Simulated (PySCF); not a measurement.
# HF: a changed input and its effect

System: HF.
Method of the first run: RKS PBE-D4/def2-TZVPP, density fitting (PySCF 2.14.0).

The geometry comes from this level: PBE0-D4/def2-TZVP. Text and figures count atoms from 1; the logs count them from 0 in places.

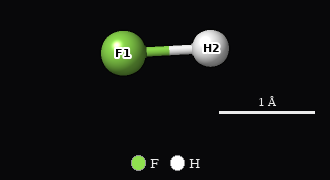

**Figure 1.** The structure as given in the input (ball-and-stick view, seen at an oblique angle; atoms are numbered from 1 in the order of the input). Bond lengths as drawn: F–H 0.92 Å.

**Input file, the first run**
```python
import json, numpy as np
from pyscf import gto, scf, dft, mp, cc
EV, BOHR = 27.211386245988, 0.529177210903
mol = gto.M(atom="""
F -0.308300 -2.639708 -0.231192
H 0.100929 -1.868011 0.057784
""", basis="def2-tzvpp", charge=0, spin=0, max_memory=8670, verbose=0)
def mean_field(mol, dm=None):
    mf = dft.RKS(mol, xc="pbe").density_fit()
    mf.conv_tol = 1e-9; mf.grids.level = 4
    mf.kernel(dm0=dm)
    if not mf.converged: mf = mf.newton().run(mf.mo_coeff, mf.mo_occ)
    assert mf.converged
    return mf
def d4(mol):
    from pyscf.dispersion.dftd4 import DFTD4Dispersion
    real = gto.M(atom=[(mol.atom_pure_symbol(i), mol.atom_coord(i)) for i in range(2)], unit='B', charge=mol.charge, spin=None, basis='def2-svp', verbose=0)
    r = DFTD4Dispersion(real, xc="pbe", atm=True).get_dispersion(grad=True); return r["energy"], r["gradient"]
def energy_and_gradient(mol, dm=None):
    mf = mean_field(mol, dm); e, g = d4(mol)
    return mf, (mf.e_tot + e) * EV, (mf.nuc_grad_method().kernel()[:2] + g) * EV / BOHR
out = {}
mf = mean_field(mol); e = d4(mol)[0]
out.update(energy=(mf.e_tot + e) * EV, converged=True, dispersion=e * EV)
out['s2'] = mf.spin_square()[0]; out['nelec'] = mol.nelec
print(f"Total energy {out['energy']:.6f} eV, <S^2> {out['s2']:.4f}")
json.dump(out, open("out.json", "w"), default=float)
```

Launched with:
```bash
OMP_NUM_THREADS=4 python run.py
```

Hardware: 4 threads of Intel Xeon @ 2.50GHz, 180 GiB of memory available, shared host.

**Output (the first run)**
```
Total energy -2731.847364 eV, <S^2> 0.0000
```

The input of the second run differs as follows (lines with − go, lines with + come):
```diff
-    mf = dft.RKS(mol, xc="pbe").density_fit()
+    mf = dft.RKS(mol, xc="pbe0").density_fit()
-    r = DFTD4Dispersion(real, xc="pbe", atm=True).get_dispersion(grad=True); return r["energy"], r["gradient"]
+    r = DFTD4Dispersion(real, xc="pbe0", atm=True).get_dispersion(grad=True); return r["energy"], r["gradient"]
```

What does this change do to the results?

The total energies belong to different models, so their difference says nothing on which is more stable or more accurate. The functional changes from PBE to PBE0.

**Output (the second run)**
```
Total energy -2731.863384 eV, <S^2> 0.0000
```

**The two runs side by side**

| quantity | the first run | the second run |
| --- | --- | --- |
| outcome | converged | converged |
| total energy (hartree) | −100.393539 | −100.394128 |
| basis functions | 45 | 45 |
| wall time (shared host) | 2.9 s | 2.5 s |
